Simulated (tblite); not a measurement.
C5H16NSi2 (charge −1): saddle-point search

- system: C5H16NSi2, charge −1
- method: GFN2-xTB saddle search (eigenvector following) and harmonic vibrations, gas phase (tblite 0.8.0)

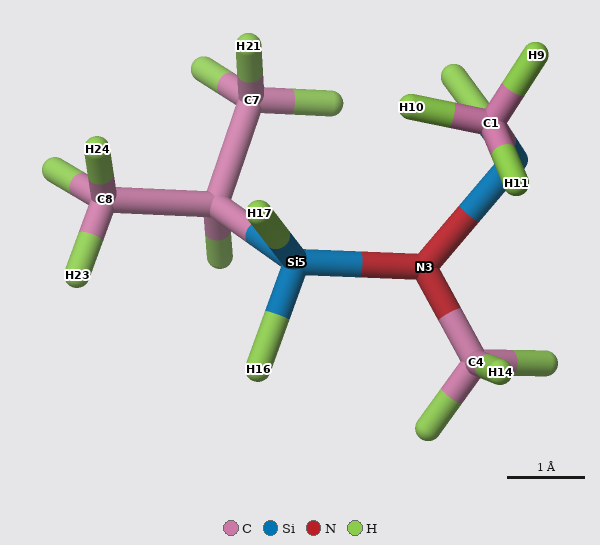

**Figure 1.** The structure as given in the input (stick view, seen at a tilt; atoms are numbered from 1 in the order of the input).

## Key numbers

| quantity | value |
| --- | --- |
| outcome | converged |
| total energy | −691.3958 eV |
| point group | C1 |
| hardware | 1 CPU thread, shared host |
| wall time | 38 s |
| peak memory | 0.2 GiB |

## The input
```
{"job": {"xc": "GFN2-xTB", "basis": "xTB", "kind": "saddle"}, "charge": -1, "multiplicity": 1}
C      2.968985     0.999671    -0.203455
Si     2.194922    -0.528625    -1.077949
N      0.957935    -1.109882     0.175211
C      1.546416    -2.137285     0.984660
Si    -0.278893    -0.172167     0.840041
C     -1.866873    -0.009428    -0.213101
C     -1.609582     0.468487    -1.630769
C     -2.838697     0.931901     0.484211
H      3.653496     1.501764    -0.891058
H      2.232233     1.739740     0.123405
H      3.551827     0.718346     0.676424
H      1.258601     0.188583    -1.999237
H      1.970111    -2.900201     0.326894
H      2.364597    -1.755440     1.612743
H      0.816855    -2.607025     1.653056
H     -0.750299    -0.844432     2.086245
H      0.035086     1.206948     1.300263
H     -2.343259    -0.995787    -0.273167
H     -2.538812     0.544577    -2.206592
H     -0.939185    -0.218012    -2.141190
H     -1.138595     1.450601    -1.617057
H     -3.780423     1.019566    -0.066185
H     -3.062086     0.580163     1.490633
H     -2.404361     1.927935     0.565973
```

The first line tells a small driver script what to run in tblite; the rest is the geometry in Å.

Launch command:
```bash
OMP_NUM_THREADS=1 python <driver script> task.json out
```

## Output
```
step      E/eV     max force
  0    -691.32582   0.0427
  1    -691.32827   0.1237
  2    -691.32854   0.0365
  3    -691.33073   0.0242
  4    -691.33506   0.0398
  5    -691.33896   0.0497
  6    -691.34241   0.0597
  7    -691.34651   0.0169
  8    -691.35317   0.0356
  9    -691.35993   0.0523
 10    -691.36298   0.0900
 11    -691.36917   0.0555
 12    -691.37427   0.0780
 13    -691.37869   0.1066
 14    -691.38152   0.2402
 15    -691.38098   0.0467
 16    -691.38378   0.0175
 17    -691.38619   0.0591
 18    -691.38444   0.0191
 19    -691.38512   0.0256
 20    -691.38590   0.0258
 21    -691.38652   0.0214
 22    -691.38752   0.0251
 23    -691.38857   0.0251
 24    -691.38957   0.0229
 25    -691.39087   0.0355
 26    -691.39176   0.0369
 27    -691.39266   0.0449
 28    -691.39354   0.0358
 29    -691.39430   0.0693
 30    -691.39408   0.0264
 31    -691.39453   0.0261
 32    -691.39507   0.0422
 33    -691.39546   0.0361
 34    -691.39525   0.0992
 35    -691.39588   0.0170
 36    -691.39609   0.0195
 37    -691.39615   0.0306
 38    -691.39602   0.0204
 39    -691.39542   0.1069
 40    -691.39613   0.0239
 41    -691.39618   0.0067
 42    -691.39608   0.0177
 43    -691.39589   0.0132
 44    -691.39542   0.0621
 45    -691.39585   0.0144
 46    -691.39578   0.0032
lowest wavenumbers (cm-1): -26.3 35.8 62.3 119.3 135.9 149.3
```

## Trajectory as extended XYZ (Å, eV, eV/Å), 4 of the 12 frames kept, from step=0 to step=46
```
24
Properties=species:S:1:pos:R:3:forces:R:3 step=0 energy=-691.32582
C     2.9690    0.9997   -0.2035    0.0070  -0.0030   0.0030
Si    2.1949   -0.5286   -1.0779    0.0280  -0.0280   0.0100
N     0.9579   -1.1099    0.1752   -0.0080   0.0010   0.0030
C     1.5464   -2.1373    0.9847    0.0060   0.0060   0.0000
Si   -0.2789   -0.1722    0.8400   -0.0080  -0.0020   0.0000
C    -1.8669   -0.0094   -0.2131   -0.0010  -0.0010  -0.0040
C    -1.6096    0.4685   -1.6308   -0.0020   0.0040  -0.0010
C    -2.8387    0.9319    0.4842    0.0020  -0.0050   0.0020
H     3.6535    1.5018   -0.8911    0.0100  -0.0020   0.0040
H     2.2322    1.7397    0.1234    0.0040  -0.0060   0.0100
H     3.5518    0.7183    0.6764    0.0000  -0.0250   0.0010
H     1.2586    0.1886   -1.9992   -0.0290   0.0280  -0.0140
H     1.9701   -2.9002    0.3269    0.0000  -0.0030   0.0040
H     2.3646   -1.7554    1.6127    0.0020   0.0150  -0.0010
H     0.8169   -2.6070    1.6531    0.0070   0.0180   0.0040
H    -0.7503   -0.8444    2.0862    0.0030   0.0120   0.0020
H     0.0351    1.2069    1.3003   -0.0010  -0.0010  -0.0130
H    -2.3433   -0.9958   -0.2732    0.0000   0.0000  -0.0070
H    -2.5388    0.5446   -2.2066   -0.0040   0.0010   0.0040
H    -0.9392   -0.2180   -2.1412   -0.0040   0.0060  -0.0060
H    -1.1386    1.4506   -1.6171   -0.0100   0.0070  -0.0020
H    -3.7804    1.0196   -0.0662    0.0010  -0.0090   0.0030
H    -3.0621    0.5802    1.4906    0.0030  -0.0080   0.0000
H    -2.4044    1.9279    0.5660   -0.0050  -0.0040  -0.0010
24
Properties=species:S:1:pos:R:3:forces:R:3 step=16 energy=-691.38378
C     2.9838    0.7316   -0.4482   -0.0020  -0.0080   0.0010
Si    2.1011   -0.8390   -1.1302   -0.0030   0.0060   0.0020
N     0.9297   -1.1700    0.2664    0.0010   0.0000   0.0040
C     1.6168   -1.9500    1.2528    0.0020   0.0040   0.0020
Si   -0.2996   -0.1493    0.8099   -0.0020   0.0010   0.0010
C    -1.8067    0.0444   -0.3421   -0.0040   0.0020  -0.0040
C    -1.5435    0.9508   -1.5321    0.0020   0.0060   0.0060
C    -2.9711    0.5975    0.4679    0.0030  -0.0040  -0.0010
H     3.7101    1.1100   -1.1712   -0.0010  -0.0040  -0.0080
H     2.2958    1.5501   -0.2123    0.0100  -0.0130   0.0000
H     3.5358    0.5056    0.4677    0.0040  -0.0060  -0.0130
H     1.1409   -0.1861   -2.0870    0.0000  -0.0020   0.0050
H     2.0471   -2.8298    0.7678    0.0000   0.0060   0.0070
H     2.4433   -1.3956    1.7204   -0.0030   0.0030  -0.0010
H     0.9500   -2.2737    2.0590    0.0030   0.0060   0.0030
H    -0.8485   -0.7742    2.0489   -0.0010   0.0030  -0.0020
H     0.0238    1.2399    1.2514   -0.0020  -0.0010  -0.0010
H    -2.0961   -0.9408   -0.7238    0.0070   0.0120  -0.0030
H    -2.4317    1.0511   -2.1651    0.0050   0.0060   0.0040
H    -0.7336    0.5496   -2.1369   -0.0040   0.0130   0.0080
H    -1.2545    1.9466   -1.1943   -0.0070  -0.0080   0.0030
H    -3.8712    0.7073   -0.1444    0.0000  -0.0040  -0.0020
H    -3.2057   -0.0552    1.3073    0.0010  -0.0040  -0.0120
H    -2.7161    1.5791    0.8681   -0.0090  -0.0150   0.0000
24
Properties=species:S:1:pos:R:3:forces:R:3 step=29 energy=-691.39430
C     3.2161    0.5838   -0.3432   -0.0040  -0.0010   0.0370
Si    2.0652   -0.7226   -1.1735    0.0010   0.0320   0.0070
N     0.9099   -1.0639    0.2299    0.0040  -0.0020   0.0040
C     1.5937   -1.8727    1.1941    0.0010   0.0040   0.0000
Si   -0.3135   -0.0352    0.7685   -0.0060   0.0060   0.0010
C    -1.8689    0.0216   -0.3371    0.0030   0.0010  -0.0060
C    -1.6892    0.8750   -1.5809   -0.0030   0.0040   0.0060
C    -3.0379    0.5531    0.4800   -0.0050  -0.0020   0.0020
H     3.8358    1.0757   -1.0970   -0.0050  -0.0100   0.0160
H     2.6635    1.3639    0.1957    0.0370  -0.0520  -0.0270
H     3.9010    0.1221    0.3754   -0.0380   0.0250  -0.0520
H     1.1908    0.2206   -1.9574    0.0110  -0.0110   0.0140
H     2.0107   -2.7465    0.6856   -0.0010   0.0050   0.0050
H     2.4301   -1.3394    1.6681   -0.0030   0.0020  -0.0020
H     0.9292   -2.2084    1.9970    0.0000   0.0040   0.0020
H    -0.7914   -0.5819    2.0718    0.0010   0.0050  -0.0050
H    -0.0117    1.3896    1.0906   -0.0030  -0.0060  -0.0030
H    -2.1151   -0.9962   -0.6594    0.0060   0.0090  -0.0010
H    -2.5957    0.8865   -2.1957    0.0080   0.0020   0.0070
H    -0.8687    0.4917   -2.1824    0.0020   0.0070   0.0020
H    -1.4564    1.9035   -1.3030   -0.0060  -0.0070   0.0010
H    -3.9578    0.5928   -0.1114    0.0050  -0.0040   0.0030
H    -3.2181   -0.0746    1.3514    0.0000   0.0000  -0.0090
H    -2.8217    1.5616    0.8328   -0.0060  -0.0110  -0.0010
24
Properties=species:S:1:pos:R:3:forces:R:3 step=46 energy=-691.39578
C     3.3738    0.4748   -0.2865   -0.0020  -0.0020  -0.0010
Si    2.0086   -0.5272   -1.2081    0.0000   0.0010   0.0010
N     0.8978   -0.9418    0.2093    0.0000   0.0000   0.0010
C     1.5917   -1.8028    1.1173    0.0000   0.0010   0.0010
Si   -0.3523    0.0333    0.7797    0.0000   0.0000   0.0000
C    -1.9234   -0.0049   -0.3051    0.0000   0.0000   0.0000
C    -1.7597    0.7409   -1.6180    0.0000   0.0010   0.0000
C    -3.0921    0.5771    0.4767    0.0000  -0.0010   0.0000
H     3.9446    1.0759   -0.9978    0.0010   0.0000  -0.0030
H     2.9692    1.1524    0.4738    0.0000  -0.0010   0.0000
H     4.0913   -0.1796    0.2141    0.0000  -0.0010  -0.0010
H     1.2303    0.6400   -1.7535    0.0010  -0.0020   0.0000
H     2.0059   -2.6450    0.5551    0.0000   0.0010   0.0020
H     2.4317   -1.2965    1.6136    0.0000   0.0010   0.0010
H     0.9357   -2.1880    1.9047    0.0000   0.0010   0.0010
H    -0.7838   -0.5208    2.0952    0.0000   0.0000   0.0000
H    -0.1020    1.4706    1.0770    0.0000   0.0000   0.0000
H    -2.1615   -1.0482   -0.5406    0.0010   0.0000  -0.0010
H    -2.6695    0.6899   -2.2254    0.0000   0.0020   0.0000
H    -0.9360    0.3188   -2.1876    0.0000   0.0030   0.0000
H    -1.5394    1.7916   -1.4291    0.0000   0.0010   0.0010
H    -4.0186    0.5522   -0.1048    0.0000  -0.0010   0.0000
H    -3.2530    0.0222    1.3996    0.0000  -0.0020  -0.0010
H    -2.8894    1.6148    0.7406   -0.0010  -0.0010   0.0010
```

Hardware used: one thread of Arm Neoverse N1. The machine was shared with other jobs.
